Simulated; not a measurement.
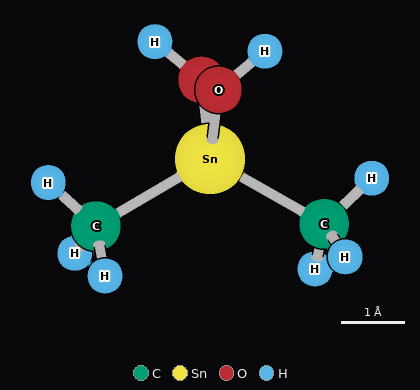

Fig. 1: The structure as given in the input (ball-and-stick view, seen on its broad side). Sticks mark near contacts.

## C2H8O2Sn: single-point calculation

C2H8O2Sn, SMILES [CH3][Sn]([CH3])([OH])[OH], set up with RKS r2SCAN50-d3bjatm/def2-SVPD.

The geometry comes from this level: PBE0-D4/def2-TZVP.

### The input
```yaml
crystal:
  periodic: [false, false, false]
  atoms:
    - {symbol: C, position_ang: [-1.939147, 0.489135, 0.101777]}
    - {symbol: Sn, position_ang: [0.104914, 0.028514, -0.245453]}
    - {symbol: C, position_ang: [1.344624, -0.674533, 1.329287]}
    - {symbol: O, position_ang: [0.305695, -1.365426, -1.626533]}
    - {symbol: O, position_ang: [0.810077, 1.695606, -1.029159]}
    - {symbol: H, position_ang: [-2.032814, 1.141652, 0.970038]}
    - {symbol: H, position_ang: [-2.335806, 1.004262, -0.773067]}
    - {symbol: H, position_ang: [-2.505741, -0.425718, 0.274600]}
    - {symbol: H, position_ang: [1.543558, 0.129431, 2.037634]}
    - {symbol: H, position_ang: [2.284333, -1.027322, 0.904577]}
    - {symbol: H, position_ang: [0.857790, -1.500670, 1.847715]}
    - {symbol: H, position_ang: [-0.137306, -1.153688, -2.451077]}
    - {symbol: H, position_ang: [1.720021, 1.623955, -1.325439]}
basis:
  gaussian: {orbitals: def2-SVPD, point_charges: [{charge: 2.00, position_ang: [6.373, -0.256, 0.913]}]}
hamiltonian: {xc: {name: r2SCAN50}, dispersion: d3bjatm}
accuracy: high
scf: {lower_state_search: full}
charge: 1
output: {forces: true}
```

Hardware: 4 threads of Arm Neoverse V2, 23 GiB of memory available, shared host.

Launched with:
```bash
dft run in.yaml --threads 4 --pin off --events-out ev --progress --plain --max-ram 11315MiB
```

### Log
```
Error: YAML parse error: error: line 22 column 1: unknown field `charge`, expected one of crystal, accuracy, basis, kpoints, hamiltonian, magnetization, projection, total_charge, correlation, batch, efield, external_charges, scf, relax, neb, saddle, md, ramp, phonons, dielectric, real_time, elastic, magnetic_configurations, gw, evaluate, workflow, output, checkpoint, execution
  --> <input>:22:1
   |
20 | accuracy: high
21 | scf: {lower_state_search: full}
22 | charge: 1
   | ^ unknown field `charge`, expected one of crystal, accuracy, basis, kpoints, hamiltonian, magnetization, projection, total_charge, correlation, batch, efield, external_charges, scf, relax, neb, saddle, md, ramp, phonons, dielectric, real_time, elastic, magnetic_configurations, gw, evaluate, workflow, output, checkpoint, execution
23 | output: {forces: true}
   |
```

### What the run reported

- outcome: refused by the program

The input was spoiled on purpose: key. The program refused the input: “YAML parse error: error: line 22 column 1: unknown field `charge`, expected one of crystal, accuracy, basis, kpoints, hamiltonian, magnetization, projection, total_charge, correlation, batch, efield, external_charges, scf, relax, neb, saddle, md, ramp, phonons, dielectric, real_time, elastic, magnetic_configurations, …”

Cost: the run behind this (13 atoms in its input) lasted 0.05 s of wall time on 4 threads of Arm Neoverse V2. The machine was shared with other jobs. The program was a development build.
